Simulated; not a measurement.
# CH₆BGaO₂: what the fields show

Input file:

```
crystal:
  periodic: [false, false, false]
  atoms:
    - {symbol: C, position_ang: [-0.985346, 0.591843, -0.432284]}
    - {symbol: B, position_ang: [-0.878041, 0.031260, 1.031598]}
    - {symbol: Ga, position_ang: [1.741265, -1.168274, 0.722814]}
    - {symbol: O, position_ang: [0.211880, -0.589596, 1.536257]}
    - {symbol: O, position_ang: [3.124011, -1.152940, 1.866322]}
    - {symbol: H, position_ang: [-1.164747, 1.677062, -0.394872]}
    - {symbol: H, position_ang: [-1.869582, 0.173329, -0.935156]}
    - {symbol: H, position_ang: [-0.112038, 0.416252, -1.076568]}
    - {symbol: H, position_ang: [-1.814570, 0.164399, 1.789592]}
    - {symbol: H, position_ang: [1.859479, -1.691910, -0.720109]}
    - {symbol: H, position_ang: [2.877164, -0.821355, 2.740378]}
basis:
  gaussian:
    orbitals: def2-SVPD
hamiltonian:
  xc: {name: PBE0}
output: {forces: true, orbitals: {seedname: orbitals}}
```

Launched as:

```sh
dft run input.yaml --threads 2 --pin off --max-ram 4350MiB --events-out events.jsonl --progress --plain --runs-dir runs
```

Geometry: PBE0-D3(BJ)/pcseg-1.

All numbers below come from isolated molecule in a Gaussian basis; Kohn-Sham density functional theory, functional PBE0.

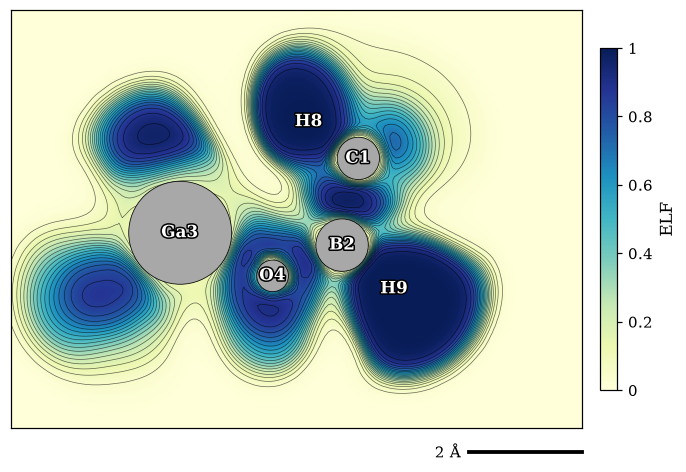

Figure 1. ELF on the plane of atoms O4, B2 and H9. Grey discs cover the atomic cores.

### Read the bonding off the picture.

The plane passes through C, B, Ga, O and H nuclei.
B–O (1.35 Å): the ELF peaks at about 0.90 between the atoms: a short, strongly polar bond.
C–B (1.57 Å): the ELF peaks at about 1 between the atoms, as expected for a covalent bond.
C–H (1.10 Å): the ELF climbs to about 1 towards the hydrogen, as it does in any bond to H (an ordinary covalent bond to hydrogen).
B–H (1.21 Å): the ELF climbs to about 1 towards the hydrogen; a covalent bond by its length.
The ELF also peaks beside O4 and O5, away from the bonds: lone-pair regions.

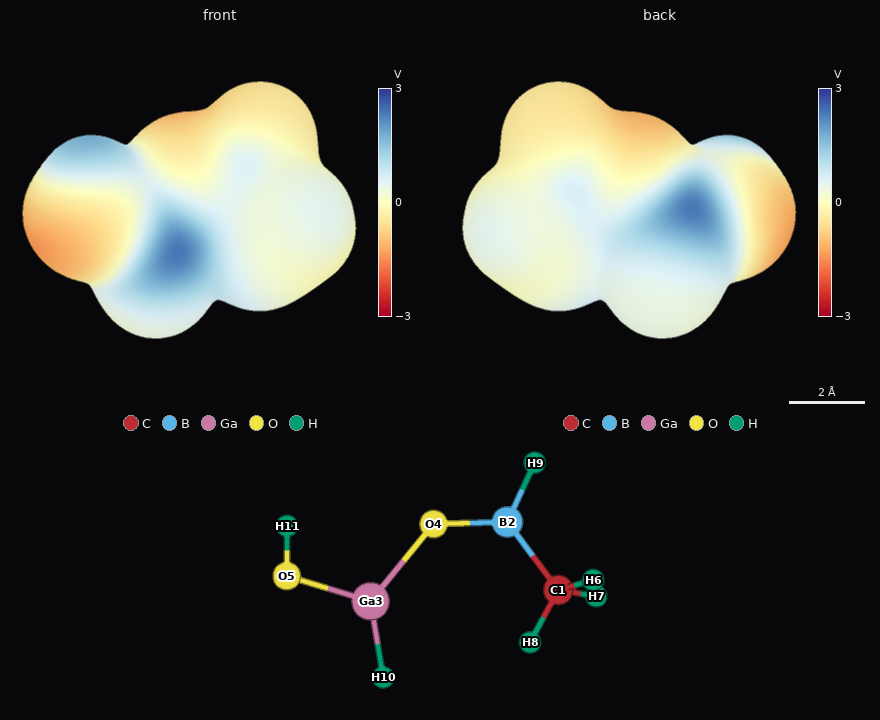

Figure 2. The molecular electrostatic potential painted on the density surface at 0.001 e/bohr³, seen from the front and from behind; the colour scale runs from red (negative) to blue (positive). The bare structure is drawn below in the same view.

### Where is the surface potential most negative and most positive?

The most negative region (about −1.3 V, or −30 kcal/mol for a unit charge) lies over O5, the most positive (about +2.3 V, or +53 kcal/mol for a unit charge) over Ga3. O5 is a likely acceptor of a hydrogen bond.

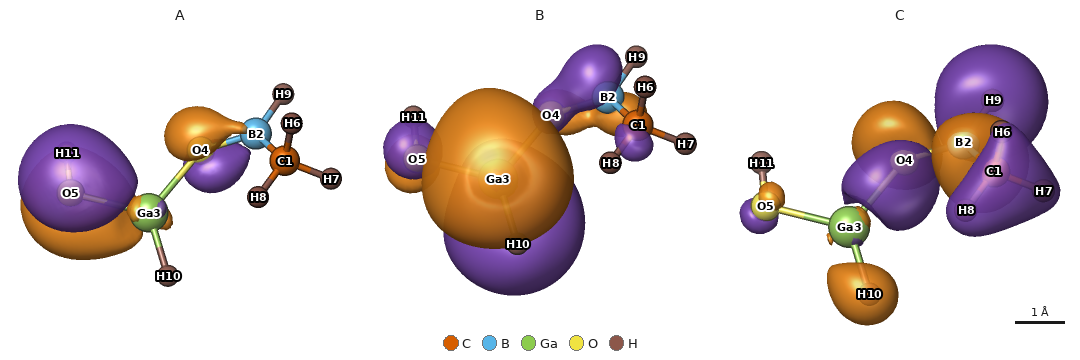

Figure 3. Three frontier orbitals at ±0.08 Å⁻³ᐟ² (orange and purple are the two phases), in no order.

### Order the three orbitals by energy and name them.

A is the HOMO−1 (−9.21 eV). Its weight (Hirshfeld) is mainly on O5 (about 75 %) and Ga3 (about 10 %); largely a lone pair of O5. C is the HOMO (−7.85 eV). Its weight (Hirshfeld) is mainly on O4 (about 30 %), B2 (about 20 %), H9 (about 20 %) and C1 (about 20 %). B is the LUMO (−1.11 eV). It lies mainly on Ga3 (about 70 %), H10 (about 10 %) and O5 (about 5 %).

### What is the HOMO–LUMO gap?

6.74 eV between the orbital energies.

Cost: the run behind this (11 atoms in its input) took 12 s of wall time on 2 threads of Intel Xeon at 2.5 GHz (Skylake/Cascade Lake). The host was shared with other jobs. The program was a development build.
